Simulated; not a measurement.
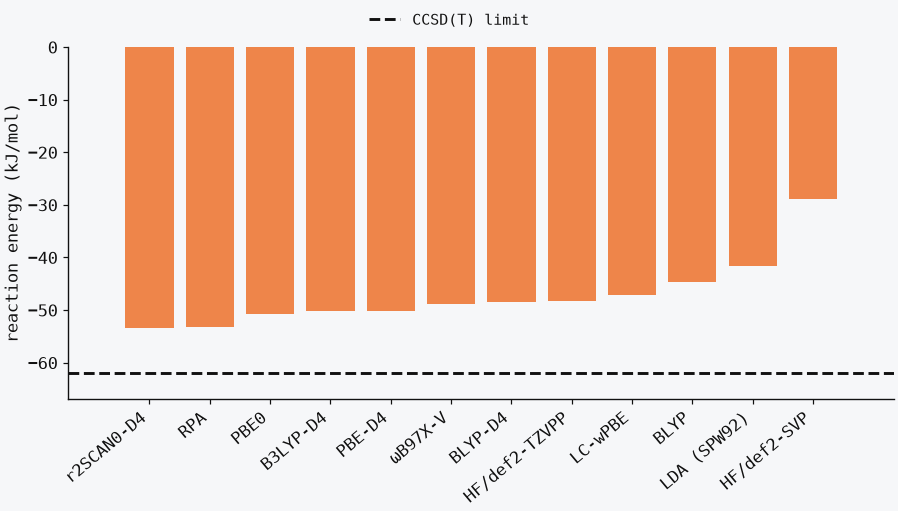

Electronic reaction energy of CH₆O₂Si (OC[SiH2]O) + HBr (Br) → CH₅BrOSi (O[SiH2]CBr) + H₂O (O) (SMILES in brackets) at several levels (functionals in def2-TZVPP unless a basis is named), isolated molecules at PBE0-D4 triple-zeta geometries, minima by their frequencies, no zero-point or thermal terms. The line is frozen-core CCSD(T) at the basis limit (MP2 extrapolated from triple and quadruple zeta, plus CCSD(T) less MP2 in a smaller set). RPA holds a correlation term that converges slowly with the basis, so part of the distance to the limit is basis error. No dispersion term is added to PBE0, LC-wPBE and BLYP. The distance of HF/def2-SVP to the limit includes basis error. The limit lies 5.2 kJ/mol from CCSD(T)/def2-TZVPP, so the line itself is uncertain by a part of that.

Which level comes closest to the line (CCSD(T) limit), and which misses most?

Answer. Closest r2SCAN0-D4 (−53.4 kJ/mol), against −62.0 kJ/mol; farthest HF/def2-SVP (−28.8 kJ/mol).

What do zero-point energy and temperature add?

Answer. Zero-point change 3.4 kJ/mol; at 298.15 K and 1 bar the CCSD(T) limit plus thermal terms gives an enthalpy of reaction of −57.3 and a free energy of −58.8 kJ/mol (harmonic PBE0-D4 modes, ideal gas).

Note: no scalar relativity up to krypton; outer-core shells are correlated without core-valence functions, which makes the correlated values less sure; one conformer of each flexible molecule.
